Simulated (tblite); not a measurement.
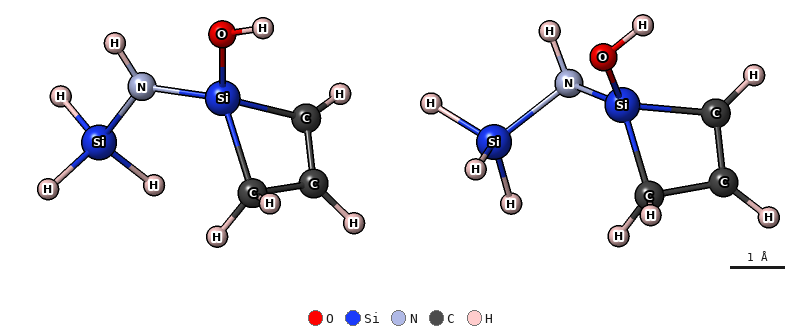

Two geometries of C$_{3}$H$_{9}$NOSi$_{2}$, drawn at one scale. One is the start of a relaxation, the other its converged end. Style: ball-and-stick. Shown at a tilt.

These are results of GFN2-xTB geometry optimisation, gas phase (tblite 0.8.0), not measurements. 

**Which geometry has the lower energy?**

The left one is the relaxed one. After 110 geometry steps the energy has fallen by 25.0 kcal/mol. The largest move after the best rigid fit is that of an H atom, 1.23 Å. Largest moves by element: H 1.23 Å, N 0.94 Å, O 0.57 Å, C 0.42 Å, Si 0.26 Å. Among the contacts that change: C–Si 1.792 → 1.925 Å, O–Si 1.721 → 1.634 Å, C–Si 1.813 → 1.893 Å, N–Si 1.774 → 1.720 Å. Bond angles that change, for instance: Si–N–Si 109.9° → 129.0°, O–Si–N 115.0° → 102.6°, N–Si–C 111.4° → 120.5°. Among other motions, torsion angles change about O–Si by about 60°. Cost: 1.3 s on 1 thread of Arm Neoverse N1 (shared host).
